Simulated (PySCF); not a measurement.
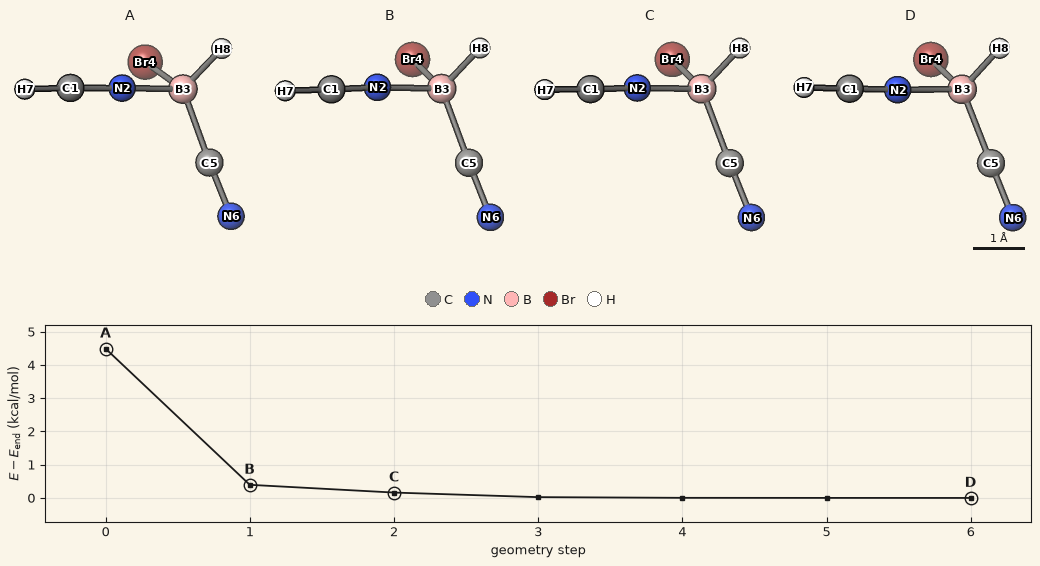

Frames of a relaxation of C2H2BBrN2, marked on the history of the run. Style: ball-and-stick. Shown at a tilt.

The start comes from GFN2-xTB. Its atoms were then displaced at random by about 0.01 Å.

Theory: PBE0-D3(BJ)/def2-SVP geometry optimisation, gas phase in PySCF 2.14.0, density-fitted response routines. 

### Describe the path.

The largest move after the best rigid fit is that of Br4, 0.15 Å. By element the largest moves are Br 0.15 Å, H 0.13 Å, N 0.10 Å, B 0.06 Å, C 0.05 Å. Near-neighbour distances that change, for instance: N2–B3 1.480 → 1.558 Å, C1–H7 1.041 → 1.082 Å, C1–N2 1.171 → 1.144 Å, B3–C5 1.545 → 1.570 Å. Bond angles that change, for instance: C1–N2–B3 173.6° → 178.5°, N2–B3–Br4 102.0° → 105.5°, N2–B3–H8 107.6° → 105.1°. The energy falls by 4.49 kcal/mol in 6 geometry steps. The run took 32 s on 1 thread of Arm Neoverse V2, with other jobs on the host. From step 0 to 1: Br4 moves most (0.19 Å), energy −4.10 kcal/mol. From step 1 to 2: H7 moves most (0.03 Å), energy −0.23 kcal/mol. From step 2 to 6: H7 moves most (0.05 Å), energy −0.16 kcal/mol.
